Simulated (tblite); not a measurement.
# GFN1-xTB run of CH9NSi2 (SMILES CN([SiH3])[SiH3])

What is the electronic atomisation energy of CH9NSi2 at GFN1-xTB? 

Program for the calculation: tblite 0.8.0.

10 further runs of the same task are left out: 10 set aside as unsound or not needed.

## 1. The structure to begin with

CH9NSi2 has 13 atoms, charge 0, and is taken as a singlet. SMILES: `CN([SiH3])[SiH3]`. The shape was relaxed beforehand at GFN1-xTB.

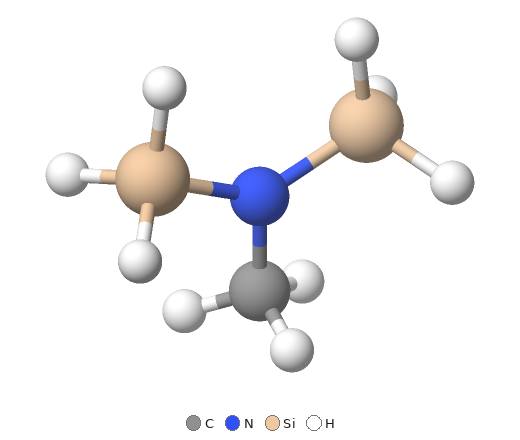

Viewed from a chosen angle; carbon grey, nitrogen blue, silicon light orange, hydrogen white.

## 2. Vibrational wavenumbers at GFN1-xTB

geom.xyz reads:

```xyz
13

C     -0.213453     1.234201    -0.778499
N      0.008878    -0.029571     0.017384
Si     0.465535     0.260934     1.688009
Si    -0.244732    -1.499633    -0.909213
H     -0.962698     1.067269    -1.557337
H     -0.570110     2.036948    -0.127182
H      0.717803     1.552773    -1.250127
H      0.675662    -1.030233     2.306412
H     -0.594489     0.989583     2.361326
H      1.678301     1.057806     1.734269
H     -1.617572    -1.546162    -1.379606
H      0.036459    -2.614678    -0.030887
H      0.640816    -1.514136    -2.059749
```

run.py reads:

```python
# GFN1-xTB harmonic vibrations
import json
import numpy as np
from tblite.interface import Calculator
from tblite.interface import symbols_to_numbers
from ase.data import atomic_masses

symbols = list(map(str, np.loadtxt("geom.xyz", skiprows=2, usecols=0, dtype=str, ndmin=1)))
numbers = np.array(symbols_to_numbers(symbols))
positions = np.loadtxt("geom.xyz", skiprows=2, usecols=(1, 2, 3), ndmin=2) / 0.5291772

tb = Calculator("GFN1-xTB", numbers, positions, charge=0, uhf=0)
tb.set("verbosity", 0)
tb.set("accuracy", 0.01)
sp = tb.singlepoint()
h = 0.005  # bohr
n = positions.size
H, D = np.zeros((n, n)), np.zeros((n, 3))
for a in range(n):
    g, d = [], []
    for sign in (1, -1):
        x = positions.ravel().copy()
        x[a] += sign * h
        tb.update(x.reshape(-1, 3))
        y = tb.singlepoint()
        g.append(y.get('gradient').ravel())
        d.append(y.get('dipole'))
    H[a], D[a] = (g[0] - g[1]) / (2 * h), (d[0] - d[1]) / (2 * h)
mass = np.repeat(atomic_masses[numbers], 3)
H = (H + H.T) / 2 / np.sqrt(np.outer(mass, mass))
# project out translations and rotations
com = positions - atomic_masses[numbers] @ positions / atomic_masses[numbers].sum()
T = [np.tile(v, len(numbers)) for v in np.eye(3)] + [np.cross(com, v).ravel() for v in np.eye(3)]
U, sv, _ = np.linalg.svd((np.array(T) * np.sqrt(mass)).T)
Q = U[:, (sv > 1e-3 * sv.max()).sum():]
w, V = np.linalg.eigh(Q.T @ H @ Q)
freq = np.sign(w) * np.sqrt(np.abs(w)) * 5140.487
inten = (((Q @ V).T / np.sqrt(mass)) @ D) ** 2
inten = inten.sum(axis=1) * 974.88
print(f"E = {sp.get('energy'):.8f} Eh, max gradient {np.abs(sp.get('gradient')).max():.2e} Eh/bohr")
print("mode   frequency/cm^-1   IR/(km/mol)")
for i, (v, s) in enumerate(zip(freq, inten), 1):
    print(f"{i:4d} {v:14.2f} {s:14.3f}")
zpe = freq[freq > 0].sum() / 2 / 219474.63
print(f"imaginary modes: {(freq < -10).sum()}, zero-point energy {zpe:.6f} Eh = {zpe * 2625.4996:.4f} kJ/mol")
out = {k: np.asarray(sp.get(k)).tolist() for k in ("energy", "gradient", "charges", "dipole", "orbital-energies", "orbital-occupations")}
out.update(symbols=symbols, positions=(positions * 0.529177210903).tolist(), frequencies=freq.tolist(), intensities=inten.tolist(), zpe=zpe)
json.dump(out, open("results.json", "w"))
```

The run is started by

```
$ python run.py
```

What it wrote:

```text
E = -13.93308514 Eh, max gradient 1.70e-05 Eh/bohr
mode   frequency/cm^-1   IR/(km/mol)
   1          27.97          0.011
   2         102.93          3.251
   3         127.53          0.071
   4         161.01          2.878
   5         215.47          0.580
   6         249.67          4.176
   7         508.68          0.108
   8         575.61         10.535
   9         587.76          0.058
  10         594.45        343.641
  11         630.00        309.758
  12         821.67       1146.931
  13         843.02          1.770
  14         845.32        467.740
  15         856.29        413.893
  16         865.72        182.636
  17         886.92        156.867
  18         893.96         43.207
  19         998.11         87.851
  20        1075.67          0.865
  21        1118.43         59.807
  22        1383.74          1.587
  23        1463.47          7.582
  24        1463.59          9.716
  25        2204.31        324.794
  26        2204.71        368.988
  27        2212.81         77.568
  28        2213.75        180.598
  29        2238.34         23.696
  30        2243.48        453.842
  31        2993.54         17.580
  32        3022.84         17.095
  33        3044.83         17.208
imaginary modes: 0, zero-point energy 0.090388 Eh = 237.3129 kJ/mol
```

Run time: 2.2 s. Hardware: 1 thread of Intel Xeon at 2.50GHz (Skylake/Cascade Lake), shared host.

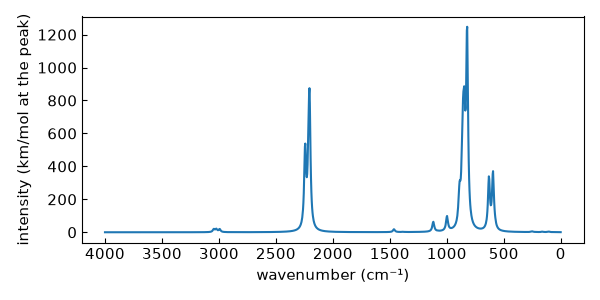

Harmonic infrared spectrum, unscaled, lines broadened by 10 cm⁻¹.

## 3. The C atom: the energy at GFN1-xTB

input.xyz reads:

```xyz
1

C      0.000000     0.000000     0.000000
```

script.py reads:

```python
# GFN1-xTB single point with ASE
import json
import numpy as np
from ase.io import read
from tblite.ase import TBLite
from ase.units import kcal, mol as mol_
from ase.units import Debye

atoms = read("input.xyz")
start = atoms.get_positions()

atoms.calc = TBLite(
    method="GFN1-xTB",
    multiplicity=3,
    accuracy=0.1,
    spin_polarization=1.0,
)
print(f"E: {atoms.get_potential_energy() / (kcal / mol_):.6f} kcal/mol")
print(f"Dipole: {np.linalg.norm(atoms.get_dipole_moment()) / Debye:.4f} D")
print("Charges:", np.round(atoms.get_charges(), 4))
json.dump(dict(energy=atoms.get_potential_energy(), forces=atoms.get_forces().tolist(), dipole=atoms.get_dipole_moment().tolist(), charges=atoms.get_charges().tolist(),
               symbols=atoms.get_chemical_symbols(), start=start.tolist(), final=atoms.positions.tolist()), open("results.json", "w"))
```

Run the same way, it converges to -1.78467 Eh (log not shown).

## 4. The H atom: a single-point energy at GFN1-xTB

start.xyz reads:

```xyz
1

H      0.000000     0.000000     0.000000
```

calc.py reads:

```python
"""GFN1-xTB single point"""
import json
import numpy as np
from tblite.interface import Calculator
from tblite.interface import symbols_to_numbers

symbols = list(map(str, np.loadtxt("start.xyz", skiprows=2, usecols=0, dtype=str, ndmin=1)))
numbers = np.array(symbols_to_numbers(symbols))
positions = np.loadtxt("start.xyz", skiprows=2, usecols=(1, 2, 3), ndmin=2) / 0.52917721

calc = Calculator("GFN1-xTB", numbers, positions, charge=0, uhf=1)
calc.set("verbosity", 0)
calc.set("accuracy", 0.1)
calc.add("spin-polarization", 1.0)
result = calc.singlepoint()

print(f"Energy: {result.get('energy') * 27.211386:.8f} eV")
eps = np.atleast_2d(result.get("orbital-energies")) * 27.211386
occ = np.atleast_2d(result.get("orbital-occupations"))
filled = occ.sum(axis=0) if eps.shape[0] == 1 else occ[0]
homo = np.nonzero(filled > 0.5)[0].max()
print(f"HOMO {eps[0, homo]:.4f} eV")
if homo + 1 < eps.shape[1]:
    print(f"LUMO {eps[0, homo + 1]:.4f} eV, gap {eps[0, homo + 1] - eps[0, homo]:.4f} eV")
mu = result.get("dipole") * 2.541746
print(f"dipole: {np.linalg.norm(mu):.4f} D, components " + " ".join(f"{c:.4f}" for c in mu))
q = result.get("charges")
print("Charges:", " ".join(f"{s}{i + 1}={c:+.4f}" for i, (s, c) in enumerate(zip(symbols, q))))
out = {k: np.asarray(result.get(k)).tolist() for k in ("energy", "gradient", "charges", "dipole", "orbital-energies", "orbital-occupations")}
out.update(symbols=symbols, positions=(positions * 0.529177210903).tolist())
json.dump(out, open("results.json", "w"))
```

Run the same way, it converges to -0.43724 Eh (log not shown).

## 5. The N atom: the energy at GFN1-xTB

script.py reads:

```python
"""GFN1-xTB single point with ASE"""
import json
import numpy as np
from ase import Atoms
from tblite.ase import TBLite
from ase.units import Hartree
from ase.units import Debye

system = Atoms(
    symbols=["N"],
    positions=[
        [0.000000, 0.000000, 0.000000],
    ],
)
start = system.get_positions()

system.calc = TBLite(
    method="GFN1-xTB",
    multiplicity=4,
    accuracy=0.1,
    spin_polarization=1.0,
)
print(f"E: {system.get_potential_energy() / Hartree:.6f} Eh")
print(f"Dipole: {np.linalg.norm(system.get_dipole_moment()) / Debye:.4f} D")
print("Charges:", np.round(system.get_charges(), 4))
json.dump(dict(energy=system.get_potential_energy(), forces=system.get_forces().tolist(), dipole=system.get_dipole_moment().tolist(), charges=system.get_charges().tolist(),
               symbols=system.get_chemical_symbols(), start=start.tolist(), final=system.positions.tolist()), open("results.json", "w"))
```

The run is started by

```
$ python script.py
```

What it wrote:

```text
------------------------------------------------------------
  cycle        total energy    energy error   density error
------------------------------------------------------------
      1     -3.009782917047  -3.0097829E+00   1.5000000E+00
      2     -3.009782917047   0.0000000E+00   9.0000000E-01
      3     -3.009782917047   0.0000000E+00   5.3994601E-05
      4     -3.009782917047   0.0000000E+00   3.7791992E-13
------------------------------------------------------------

 total:                                   0.001 sec
E: -3.009783 Eh
Dipole: 0.0000 D
Charges: [0.]
```

Run time: 0.42 s. Hardware: 1 thread of Intel Xeon at 2.50GHz (Skylake/Cascade Lake), shared host.

## 6. The Si atom: the energy at GFN1-xTB

molecule.xyz reads:

```xyz
1

Si     0.000000     0.000000     0.000000
```

xtb_job.py reads:

```python
"""GFN1-xTB single point"""
import json
import numpy as np
from tblite.interface import Calculator
from tblite.interface import symbols_to_numbers

symbols = list(map(str, np.loadtxt("molecule.xyz", skiprows=2, usecols=0, dtype=str, ndmin=1)))
numbers = np.array(symbols_to_numbers(symbols))
positions = np.loadtxt("molecule.xyz", skiprows=2, usecols=(1, 2, 3), ndmin=2) / 0.52917721

tb = Calculator("GFN1-xTB", numbers, positions, charge=0, uhf=2)
tb.set("accuracy", 0.1)
tb.add("spin-polarization", 1.0)
result = tb.singlepoint()

print(f"E(total): {result.get('energy') * 627.5095:.8f} kcal/mol")
eps = np.atleast_2d(result.get("orbital-energies")) * 27.211386
occ = np.atleast_2d(result.get("orbital-occupations"))
filled = occ.sum(axis=0) if eps.shape[0] == 1 else occ[0]
homo = np.nonzero(filled > 0.5)[0].max()
print(f"HOMO {eps[0, homo]:.4f} eV")
if homo + 1 < eps.shape[1]:
    print(f"LUMO {eps[0, homo + 1]:.4f} eV, gap {eps[0, homo + 1] - eps[0, homo]:.4f} eV")
mu = result.get("dipole") * 2.541746
print(f"dipole: {np.linalg.norm(mu):.4f} D, components " + " ".join(f"{c:.4f}" for c in mu))
q = result.get("charges")
print("Charges:", " ".join(f"{s}{i + 1}={c:+.4f}" for i, (s, c) in enumerate(zip(symbols, q))))
out = {k: np.asarray(result.get(k)).tolist() for k in ("energy", "gradient", "charges", "dipole", "orbital-energies", "orbital-occupations")}
out.update(symbols=symbols, positions=(positions * 0.529177210903).tolist())
json.dump(out, open("results.json", "w"))
```

Run the same way, it converges to -1.65220 Eh (log not shown).

## 7. Outcome

At GFN1-xTB:

```
                                      quantity         value
                        molecule: total energy  -13.93309 Eh
                       molecule: dipole moment        1.51 D
                         molecule: HOMO energy     -11.11 eV
                         molecule: LUMO energy      -5.49 eV
                       molecule: HOMO–LUMO gap       5.62 eV
            molecule: largest force on an atom    0.001 eV/Å
          molecule: lowest harmonic wavenumber       28 cm⁻¹
         molecule: highest harmonic wavenumber     3045 cm⁻¹
                   molecule: zero-point energy  237.3 kJ/mol
                          C atom: total energy   -1.78467 Eh
                         C atom: dipole moment        0.00 D
              C atom: largest force on an atom    0.000 eV/Å
                          H atom: total energy   -0.43724 Eh
                         H atom: dipole moment        0.00 D
 H atom: HOMO energy (as the program lists it)     -12.87 eV
              H atom: largest force on an atom    0.000 eV/Å
                          N atom: total energy   -3.00978 Eh
                         N atom: dipole moment        0.00 D
              N atom: largest force on an atom    0.000 eV/Å
                         Si atom: total energy   -1.65220 Eh
                        Si atom: dipole moment        0.00 D
Si atom: HOMO energy (as the program lists it)      -8.34 eV
Si atom: LUMO energy (as the program lists it)      -3.14 eV
             Si atom: largest force on an atom    0.000 eV/Å
                 electronic atomisation energy     51.676 eV
```

In words: Taking the molecule apart into free atoms costs 51.68 eV (4986 kJ/mol), before zero-point energy and without spin-orbit coupling. Tight-binding and semi-empirical models aren't fitted to free atoms, so this value can be far from the true one. All 33 modes (molecule) are real, though the softest (28 cm⁻¹) is within numerical noise.
